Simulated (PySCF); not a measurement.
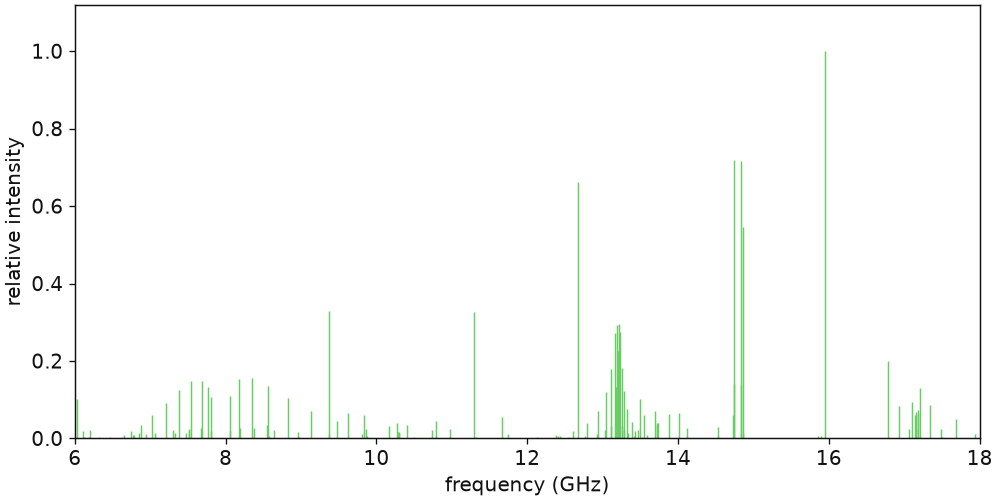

Simulated rotational absorption lines between 6 and 18 GHz at 2 K: rigid rotor with the equilibrium constants and dipole of one optimised conformer (PBE0-D3(BJ)/def2-SVP, PySCF), commonest isotopes; no centrifugal distortion, hyperfine structure, internal rotation or nuclear-spin weights; lines within 1 MHz of each other are summed.

Which molecule gives this spectrum?
A. C₃H₅BClP, SMILES PB[C@@H]1C=C1Cl
B. C₄H₅B, SMILES BC(=C)C#C
C. CH₅F₂PSi, SMILES FC(F)[SiH2]P

Answer. Option C. Rotational constants A, B, C = 4.358, 1.757, 1.673 GHz, |μa|, |μb|, |μc| = 0.47, 1.94, 0.85 D.

Known limits of this run: coarse grid, loose stop and no frequency check, small forces are noise and the end may be a saddle.

Time and hardware: 3 timed runs behind this (PBE0-D3(BJ)/def2-SVP geometry optimisation; inputs of 10 to 11 atoms) needed 9.1 to 35 s of wall time each, on one thread of Intel Xeon 6975P-C. The hosts were shared with other jobs.
